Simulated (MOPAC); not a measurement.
Run report: C3H6ClIn, optimise calculation

- system: C3H6ClIn, SMILES C=C[CH2][InH][Cl]
- method: PM3, closed shell, COSMO solvent thf (MOPAC 23.2.5)

The run did not end well. The geometry comes from this level: GFN2-xTB.

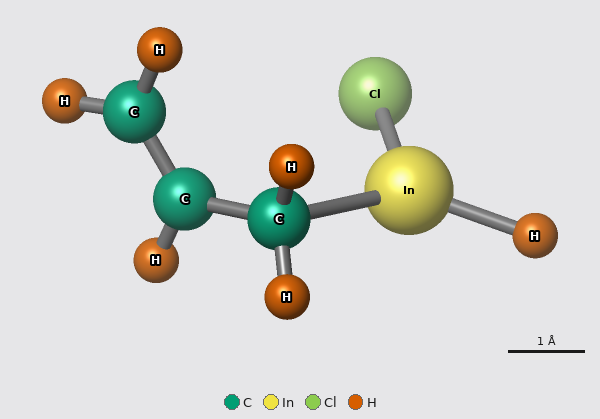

The structure as given in the input (ball-and-stick view, seen at a tilt). Sticks mark near contacts.

### Input file (c3h6clin.mop)
```
PM3 CYCLES=30 PL ITRY=3 LBFGS GNORM=0.1 EPS=7.43 AUX(PRECISION=6) T=10M THREADS=1
job C3H6ClIn

C      0.133930 +1     1.515260 +1     1.103430 +1
C     -0.354730 +1     0.286390 +1     0.966490 +1
C      0.403170 +1    -0.845540 +1     0.431590 +1
In    -0.127620 +1    -1.015860 +1    -1.788680 +1
Cl    -1.044960 +1     0.833110 +1    -2.814750 +1
H      1.158620 +1     1.744100 +1     0.853580 +1
H     -0.455570 +1     2.316560 +1     1.514230 +1
H     -1.384350 +1     0.085260 +1     1.246290 +1
H      0.135010 +1    -1.802790 +1     0.874660 +1
H      1.480820 +1    -0.690810 +1     0.461250 +1
H      0.055660 +1    -2.425690 +1    -2.848090 +1
```

Machine: 1 thread of Arm Neoverse N1, 54 GiB of memory available, shared host.

Launch command:
```bash
mopac c3h6clin.mop
```

### Log
```
MOPAC v23.2.5
PM3 CALCULATION RESULTS

 *  PM3        - The PM3 Hamiltonian to be used
 *  EPS=7.43   - USE COSMO IMPLICIT SOLVATION MODEL
 *  LBFGS      - USE THE LBFGS GEOMETRY OPTIMIZER
 *  THREADS=1  - MULTI-THREADING NOT USED
 *  CYCLES=    - DO A MAXIMUM OF 30 STEPS
 *  GNORM      - EXIT WHEN GRADIENT NORM DROPS BELOW 0.100
 *  ITRY=      - DO A MAXIMUM OF     3 ITERATIONS FOR SCF
 *  AUX        - OUTPUT AUXILIARY INFORMATION
 *  PL         - MONITOR CONVERGENCE IN DENSITY MATRIX
PM3 CYCLES=30 PL ITRY=3 LBFGS GNORM=0.1 EPS=7.43 AUX(PRECISION=6) T=10M THREADS=1
 job C3H6ClIn

   ATOM   CHEMICAL          X               Y               Z
  NUMBER   SYMBOL      (ANGSTROMS)     (ANGSTROMS)     (ANGSTROMS)

     1       C          0.13393000  *   1.51526000  *   1.10343000  *
     2       C         -0.35473000  *   0.28639000  *   0.96649000  *
     3       C          0.40317000  *  -0.84554000  *   0.43159000  *
     4      In         -0.12762000  *  -1.01586000  *  -1.78868000  *
     5      Cl         -1.04496000  *   0.83311000  *  -2.81475000  *
     6       H          1.15862000  *   1.74410000  *   0.85358000  *
     7       H         -0.45557000  *   2.31656000  *   1.51423000  *
     8       H         -1.38435000  *   0.08526000  *   1.24629000  *
     9       H          0.13501000  *  -1.80279000  *   0.87466000  *
    10       H          1.48082000  *  -0.69081000  *   0.46125000  *
    11       H          0.05566000  *  -2.42569000  *  -2.84809000  *

          CARTESIAN COORDINATES

    NO.       ATOM           X           Y           Z

     1         C          0.1339      1.5153      1.1034
     2         C         -0.3547      0.2864      0.9665
     3         C          0.4032     -0.8455      0.4316
     4        In         -0.1276     -1.0159     -1.7887
     5        Cl         -1.0450      0.8331     -2.8148
     6         H          1.1586      1.7441      0.8536
     7         H         -0.4556      2.3166      1.5142
     8         H         -1.3843      0.0853      1.2463
     9         H          0.1350     -1.8028      0.8747
    10         H          1.4808     -0.6908      0.4612
    11         H          0.0557     -2.4257     -2.8481

           Empirical Formula: C3 H6 In Cl  =    11 atoms

      MOLECULAR POINT GROUP   :   C1

      RHF CALCULATION, NO. OF DOUBLY OCCUPIED LEVELS = 14

          Geometry optimization using L-BFGS

 ALL CONVERGERS ARE NOW FORCED ON
 SHIFT=10, PULAY ON, CAMP-KING ON
 AND ITERATION COUNTER RESET

 ITERATION   1 PLS= 0.100E+01 0.000E+00 ENERGY     4036.677324 DELTAE 3936.6773239
 ITERATION   2 PLS= 0.109E+01 0.000E+00 ENERGY       56.293091 DELTAE-3980.3842326

          """""""""""""UNABLE TO ACHIEVE SELF-CONSISTENCE

          DELTAE=  -0.3980E+04     DELTAP=   0.5514E-01

 -------------------------------------------------------------------------------
 PM3 CYCLES=30 PL ITRY=3 LBFGS GNORM=0.1 EPS=7.43 AUX(PRECISION=6) T=10M THREADS=1
 job C3H6ClIn

     A FAILURE HAS OCCURRED, TREAT RESULTS WITH CAUTION!!
      ++++----**** FAILED TO ACHIEVE SCF. ****----++++

                              PM3 CALCULATION

 FOR SOME REASON THE SCF CALCULATION FAILED.

 THE RESULTS WOULD BE MEANINGLESS, SO WILL NOT BE PRINTED.
 TRY TO FIND THE REASON FOR THE FAILURE BY USING 'PL'.

 CHECK YOUR GEOMETRY AND ALSO TRY USING SHIFT OR PULAY.

 CLOSED-SHELL ORGANIC MOLECULES SHOULD HAVE GOOD SCF CONVERGENCE,
 CHECK THEIR TOTAL CHARGE WITH THE 'LEWIS' KEYWORD,
 AND CHECK THEIR PROTONATION WITH THE 'ADD-H' KEYWORD.

   ATOM   CHEMICAL          X               Y               Z
  NUMBER   SYMBOL      (ANGSTROMS)     (ANGSTROMS)     (ANGSTROMS)

     1       C          0.13393000  *   1.51526000  *   1.10343000  *
     2       C         -0.35473000  *   0.28639000  *   0.96649000  *
     3       C          0.40317000  *  -0.84554000  *   0.43159000  *
     4      In         -0.12762000  *  -1.01586000  *  -1.78868000  *
     5      Cl         -1.04496000  *   0.83311000  *  -2.81475000  *
     6       H          1.15862000  *   1.74410000  *   0.85358000  *
     7       H         -0.45557000  *   2.31656000  *   1.51423000  *
     8       H         -1.38435000  *   0.08526000  *   1.24629000  *
     9       H          0.13501000  *  -1.80279000  *   0.87466000  *
    10       H          1.48082000  *  -0.69081000  *   0.46125000  *
    11       H          0.05566000  *  -2.42569000  *  -2.84809000  *

          THE SCF CALCULATION FAILED.

          UNABLE TO ACHIEVE SELF-CONSISTENCE

 *                                                                            *
 *     Error and normal termination messages reported in this calculation     *
 *                                                                            *
 * THE SCF CALCULATION FAILED.                                                *
 * UNABLE TO ACHIEVE SELF-CONSISTENCE                                         *
 * JOB ENDED NORMALLY                                                         *
 *                                                                            *

 TOTAL JOB TIME:             0.01 SECONDS

 == MOPAC DONE ==
```

### What the run reported

```tsv
quantity	value
outcome	not converged
basis functions	26
peak memory	0.12 GiB
```

### Diagnosis

Some settings of this run were drawn to be unusual or wrong. The run did not converge. Its last values are not results. Notes on the run: THE SCF CALCULATION FAILED; UNABLE TO ACHIEVE SELF-CONSISTENCE; A FAILURE HAS OCCURRED, TREAT RESULTS WITH CAUTION!!.
